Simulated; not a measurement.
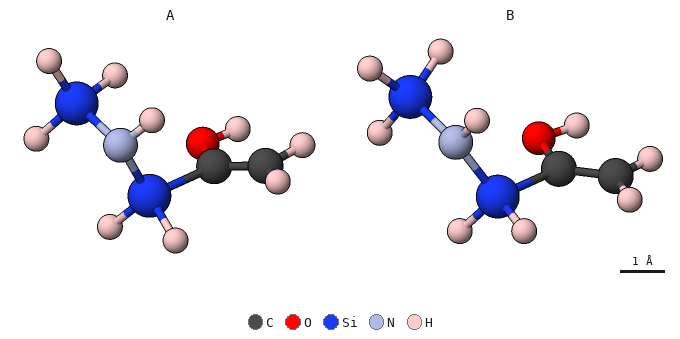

Two geometries of C2H9NOSi2, drawn at one scale. One is the start of a relaxation, the other its converged end. Style: ball-and-stick. Shown from a free direction.

All numbers below come from RKS PBE-D4/STO-3G. Settings: no spin polarisation; force threshold 0.015 eV/Å; at most 40 steps.

Which one is relaxed?

Answer. Structure B is the relaxed one. The run was meant to prepare an end point of a later path (torsion) calculation, from a guessed geometry; whether the relaxed structure still is that end point isn't judged here. The atom that moves furthest after the best rigid fit is an H atom (0.66 Å). By element the largest moves are H 0.66 Å, C 0.37 Å, Si 0.26 Å, O 0.18 Å, N 0.17 Å. Near-neighbour distances that change, for instance: Si–Si 2.729 → 3.084 Å, H–Si 1.544 → 1.457 Å, C–C 1.279 → 1.358 Å, N–Si 1.695 → 1.761 Å. Bond angles that change, for instance: Si–N–Si 107.5° → 122.8°, C–O–H 113.1° → 102.9°, N–Si–H 104.7° → 114.3°. Among other motions, groups turn about C–Si by about 20°. The energy falls by 128.5 kJ/mol in 16 accepted moves (18 points after the start). Largest force component: 6.3 eV/Å at the start, 0.0089 eV/Å at the end. The line search rejected the trial steps at points 3, 6 of the run, counted from 0. Cost: 2.2 min on 1 thread of Arm Neoverse N1 (shared host), peak memory 0.17 GiB.

Limits of the set-up: STO-3G is a minimal basis, so the numbers are rough.
